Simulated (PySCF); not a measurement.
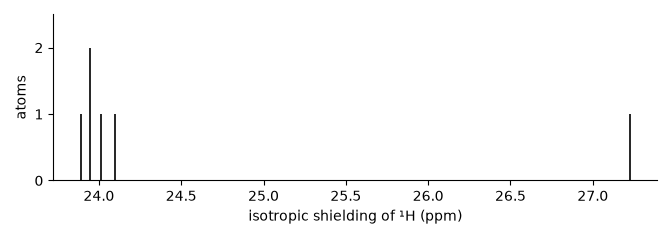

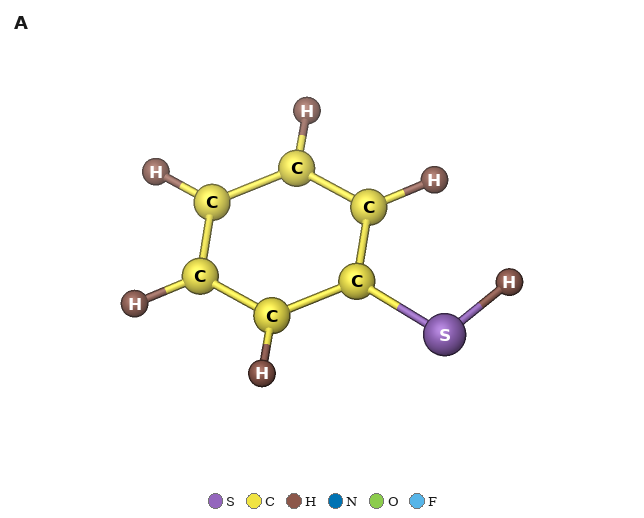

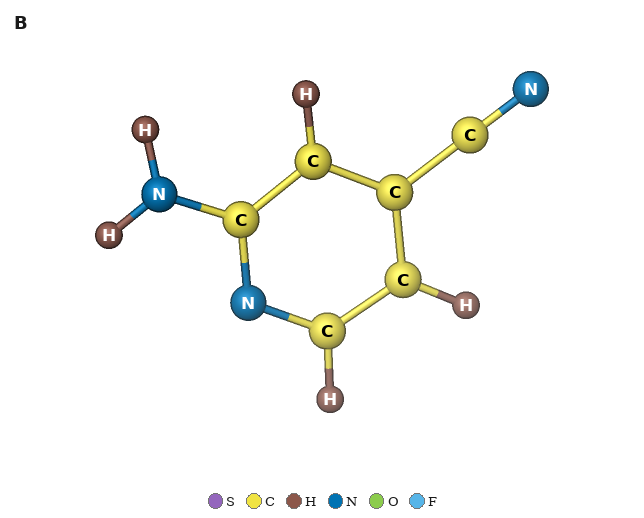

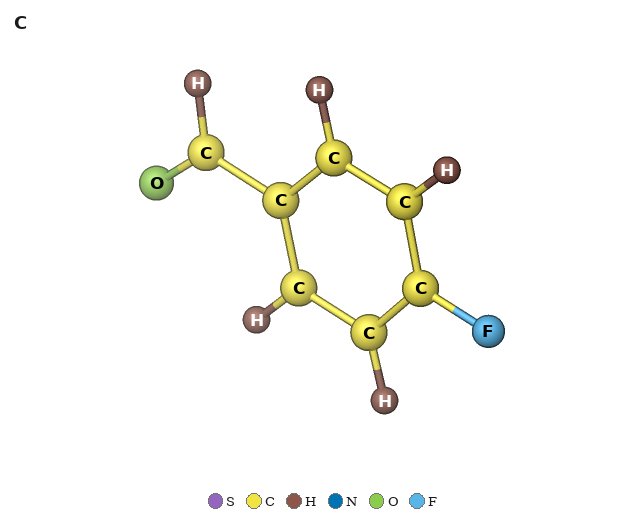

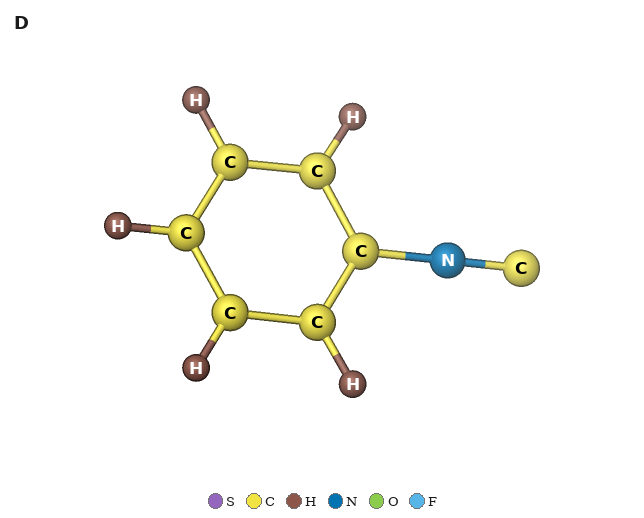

The sticks are computed shieldings of one of the molecules, for one fixed geometry (PBE0-D3(BJ)/def2-TZVP) with near-equal lines merged to their mean. Low shielding means a high chemical shift. Method: GIAO ωB97X-D/pcSseg-2 NMR shielding, non-relativistic, IEF-PCM chloroform (PySCF 2.14.0).

Which molecule gives this pattern?

A, `Sc1ccccc1`. Its 6 H atoms give lines at 23.89, 23.95 (2 atoms), 24.01, 24.10, 27.22 ppm.

Run times: 4 timed runs behind this (wB97X-D/pcSseg-2 NMR shielding; inputs of 13 to 14 atoms) needed 36 to 64 s of wall time each, on 2 threads of various AMD EPYC and Intel Xeon processors. The hosts were shared with other jobs, which can slow a run.
